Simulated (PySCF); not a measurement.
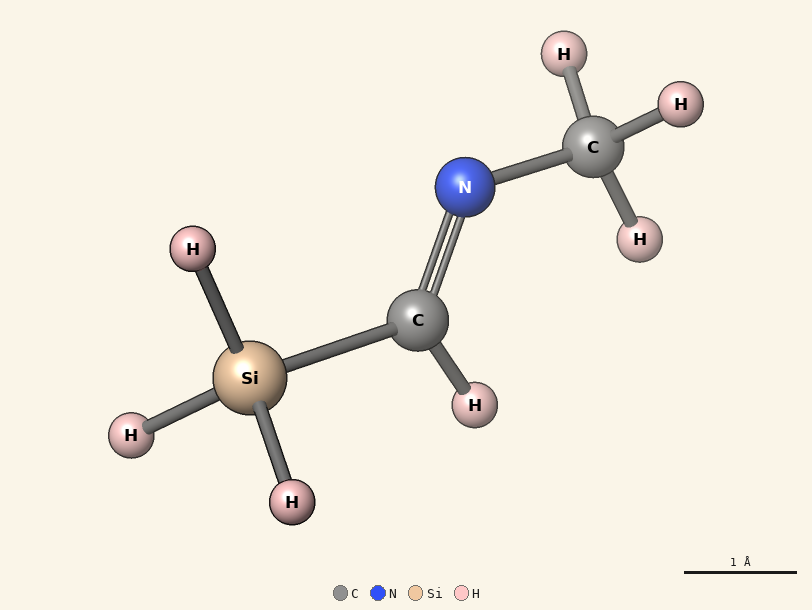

Atoms fade into the background with distance from the viewer. The geometry was computed by an optimisation with PBE0-D3(BJ)/def2-SVP. No frequency run is at hand to confirm it as a minimum. Masses are those of the most abundant isotopes; constants are for the rigid equilibrium geometry.

> What kind of rotor is it, and what are its rotational constants in GHz?

An asymmetric top (Cs): A = 30.6, B = 2.42, C = 2.34 GHz. Ray's parameter κ is −0.99, close to the prolate limit.

Run time: the PBE0-D3(BJ)/def2-SVP geometry optimisation behind this (11 atoms in its input) needed 13 s of wall time on one thread of Arm Neoverse V1, with a peak memory of 0.38 GiB. The host was shared with other jobs.
